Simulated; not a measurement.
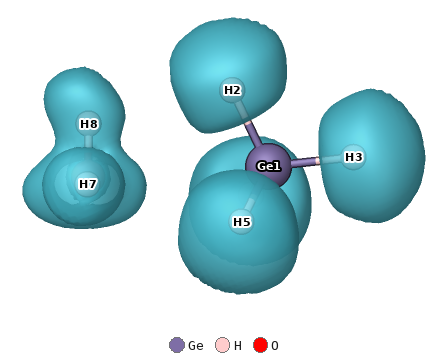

Figure 1: GeH₄···H₂O. Isosurface of the electron localisation function at 0.75 (cyan), seen at an oblique angle. Core shells and regions of very low density are left out.

The calculation used RKS B3LYP/def2-SVP.

```xyz
8

Ge    0.4089    0.0295   -0.1590
H     0.3716   -0.1407    1.3730
H     1.8866   -0.0170   -0.6087
H    -0.2013    1.3783   -0.5629
H    -0.3418   -1.1349   -0.8297
O    -2.6619    0.0188    0.9568
H    -2.6443   -0.9458    0.8847
H    -2.2837    0.1821    1.8322
```

Q: Describe the localisation domains.

A: The surface consists of four regions around hydrogen nuclei and one joined region spread over several atoms (H, O), in which their bonds and any lone pairs are merged.

Values along some short contacts:
Ge1···O6 (3.27 Å): the ELF dips to about 0.05 between them (a non-bonded, intermolecular contact). O–H (0.97 Å): the ELF climbs to about 1 towards the hydrogen, as it does in any bond to H: an ordinary covalent bond to hydrogen.

The B3LYP/def2-SVP relaxation behind this (8 atoms in its input) took 19 s of wall time on one thread of Arm Neoverse V2, with a peak memory of 0.17 GiB. The host was shared, and the program was a development build.
